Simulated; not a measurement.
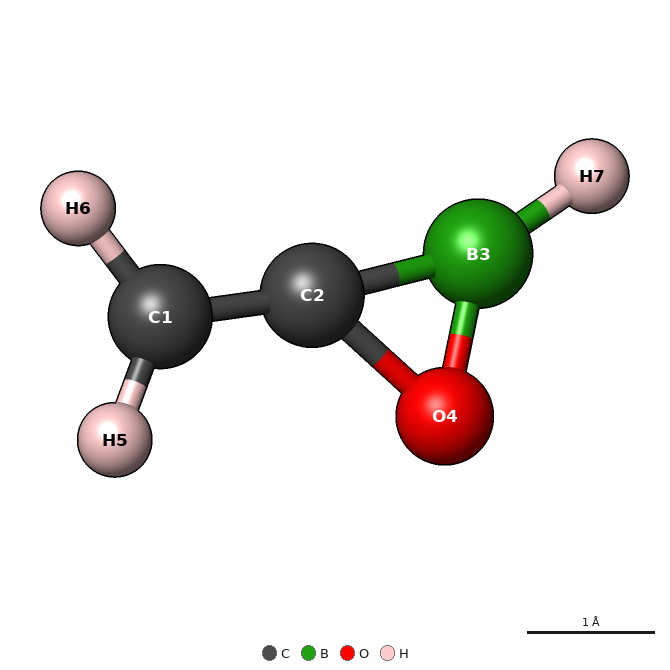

Atoms carry their numbers in the input. The computed structure is the end point of a PBE0-D4/def2-TZVP optimisation. No frequency run is at hand to confirm it as a minimum.

What are the angles C2–C1–H5, C2–C1–H6, H5–C1–H6, C1–C2–B3, C1–C2–O4, B3–C2–O4, C2–B3–O4, C2–B3–H7, O4–B3–H7, C2–O4–B3?

| angle | degrees |
| --- | --- |
| C2–C1–H5 | 121.8 |
| C2–C1–H6 | 119.3 |
| H5–C1–H6 | 118.9 |
| C1–C2–B3 | 174.3 |
| C1–C2–O4 | 130.4 |
| B3–C2–O4 | 55.2 |
| C2–B3–O4 | 61.4 |
| C2–B3–H7 | 161.4 |
| O4–B3–H7 | 137.2 |
| C2–O4–B3 | 63.4 |

Run time: the PBE0-D4/def2-TZVP run behind this (7 atoms in its input) took 18 s (wall time) on 2 threads of Arm Neoverse V2. The host was shared, so the time is rough. The program was a development build.
